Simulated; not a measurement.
# GeH2O2: search for lower mean-field states in Python

Wanted for GeH2O2: a search for lower mean-field states. SMILES: [OH][Ge][OH].

All numbers are computed with an electronic-structure code through its Python package. Level of theory: PBE/def2-SVP.

### Step 1. The structure

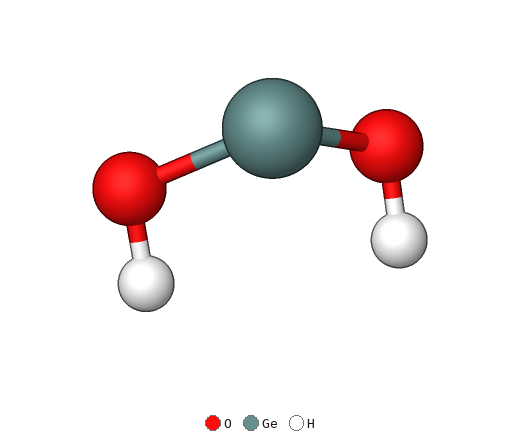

The structure that the script starts from, seen from a chosen angle (oxygen red, germanium teal, hydrogen white).

The script holds or builds the structure itself.

### Step 2. The script

states_geh2o2.py reads:

```python
"""Restricted and unrestricted solutions of GeH2O2, stretched and not."""

import dft
from ase import Atoms
import numpy as np


def main() -> None:
    atoms = Atoms(["O", "Ge", "O", "H", "H"], positions=[
        [-1.4465, 0.0657, -0.1634],
        [-0.2148, -0.9215, 0.5259],
        [1.227, 0.0641, 0.7854],
        [-1.0671, 0.3914, -1.0634],
        [1.5513, 0.3267, -0.1258],
    ])
    geometry = dft.Crystal.molecule_from_ase(atoms)
    symbols = [site.symbol for site in geometry.cartesian_sites]

    start = np.array([site.position_ang for site in geometry.cartesian_sites])
    for factor in [1.0, 1.25, 1.6]:
        xyz = (start - start.mean(axis=0)) * factor
        scaled = dft.Crystal.molecule()
        for symbol, place in zip(symbols, xyz):
            scaled = scaled.atom(symbol, place.tolist())
        base = (
            scaled.calculation()
            .basis(gaussian="def2-SVP")
            .functional("pbe")
            .spin("collinear")
        )
        for search in ("off", "standard"):
            try:
                data = base.scf(lower_state_search=search).run(threads=1).report
            except dft.DftError as error:
                print(f"x{factor} search {search}: {type(error).__name__}")
                continue
            state = data["mean_field"]["state"]
            print(f"all distances x{factor}, search {search:8s} E = {data['free_energy_ev']:.5f} eV  <S^2> = {abs(state['spin_squared']):.3f}  other states met: {len(data['mean_field']['others'])}")


if __name__ == "__main__":
    main()
```

### Step 3. The input behind the calls

The package turns the script's settings into the engine's input (first run):

```yaml
crystal:
  periodic: [false, false, false]
  atoms:
    - { symbol: O, position_ang: [-1.45648, 0.08041999999999998, -0.15514] }
    - { symbol: Ge, position_ang: [-0.22478000000000004, -0.90678, 0.5341600000000001] }
    - { symbol: O, position_ang: [1.21702, 0.07881999999999999, 0.79366] }
    - { symbol: H, position_ang: [-1.07708, 0.40612000000000004, -1.05514] }
    - { symbol: H, position_ang: [1.5413199999999998, 0.34142, -0.11754] }
basis:
  gaussian:
    orbitals: def2-SVP
hamiltonian:
  xc: pbe
magnetization:
  spin_polarized: true
scf:
  lower_state_search: "off"
```

### Step 4. The run

Command:

```console
$ python states_geh2o2.py
```

Log:

```text
all distances x1.0, search off      E = -60622.06931 eV  <S^2> = 0.000  other states met: 0
all distances x1.0, search standard E = -60622.06931 eV  <S^2> = 0.000  other states met: 0
all distances x1.25, search off      E = -60618.78789 eV  <S^2> = 0.000  other states met: 0
all distances x1.25, search standard E = -60618.78789 eV  <S^2> = 0.000  other states met: 1
all distances x1.6, search off      E = -60611.31650 eV  <S^2> = 0.000  other states met: 0
all distances x1.6, search standard E = -60611.34747 eV  <S^2> = 0.360  other states met: 11
```

It took 12 s on 1 thread of INTEL XEON PLATINUM 8581C at 2.30GHz (Emerald Rapids), shared host; peak memory 0.22 GiB.

### Step 5. What changed from run to run

The engine's inputs for some of the other runs:

Run 2, against run 1:

```diff
@@ -17 +17 @@
-  lower_state_search: "off"
+  lower_state_search: standard
```

Run 3, against run 1:

```diff
@@ -4,5 +4,5 @@
-    - { symbol: O, position_ang: [-1.45648, 0.08041999999999998, -0.15514] }
-    - { symbol: Ge, position_ang: [-0.22478000000000004, -0.90678, 0.5341600000000001] }
-    - { symbol: O, position_ang: [1.21702, 0.07881999999999999, 0.79366] }
-    - { symbol: H, position_ang: [-1.07708, 0.40612000000000004, -1.05514] }
-    - { symbol: H, position_ang: [1.5413199999999998, 0.34142, -0.11754] }
+    - { symbol: O, position_ang: [-1.8206, 0.10052499999999998, -0.19392500000000001] }
+    - { symbol: Ge, position_ang: [-0.28097500000000003, -1.133475, 0.6677000000000001] }
+    - { symbol: O, position_ang: [1.521275, 0.09852499999999999, 0.992075] }
+    - { symbol: H, position_ang: [-1.3463500000000002, 0.50765, -1.318925] }
+    - { symbol: H, position_ang: [1.9266499999999998, 0.426775, -0.146925] }
```

Run 4, against run 1:

```diff
@@ -4,5 +4,5 @@
-    - { symbol: O, position_ang: [-1.45648, 0.08041999999999998, -0.15514] }
-    - { symbol: Ge, position_ang: [-0.22478000000000004, -0.90678, 0.5341600000000001] }
-    - { symbol: O, position_ang: [1.21702, 0.07881999999999999, 0.79366] }
-    - { symbol: H, position_ang: [-1.07708, 0.40612000000000004, -1.05514] }
-    - { symbol: H, position_ang: [1.5413199999999998, 0.34142, -0.11754] }
+    - { symbol: O, position_ang: [-1.8206, 0.10052499999999998, -0.19392500000000001] }
+    - { symbol: Ge, position_ang: [-0.28097500000000003, -1.133475, 0.6677000000000001] }
+    - { symbol: O, position_ang: [1.521275, 0.09852499999999999, 0.992075] }
+    - { symbol: H, position_ang: [-1.3463500000000002, 0.50765, -1.318925] }
+    - { symbol: H, position_ang: [1.9266499999999998, 0.426775, -0.146925] }
@@ -17 +17 @@
-  lower_state_search: "off"
+  lower_state_search: standard
```

### Step 6. The runs side by side

One row for each of the 6 runs:

```csv
run,search,energy from run 2 (eV),<S²>,SCF cycles,CPU time (s)
1,off,0.0000,0.00,17,0.57
2,standard,0.0000,0.00,16,0.96
3,off,3.2814,0.00,23,0.66
4,standard,3.2814,0.00,26,1.2
5,off,10.7528,0.00,20,1.1
6,standard,10.7218,0.36,129,7.5
```

### Step 7. What came out

| quantity | value |
| --- | --- |
| lower state found by the search | 0.031 eV lower at distances × 1.6 |
| runs compared | 6 |

In words: Where bonds are stretched, a single start can end above the lowest mean-field state, which breaks spin symmetry. In CPU time, run 6 cost about 13 times as much as run 1. Notes:
- The count of other states can hold repeated and symmetry-equivalent ends of the search; scaling all distances is a test, and for more than two atoms no physical path.
- The structure is a rough, unrelaxed start.
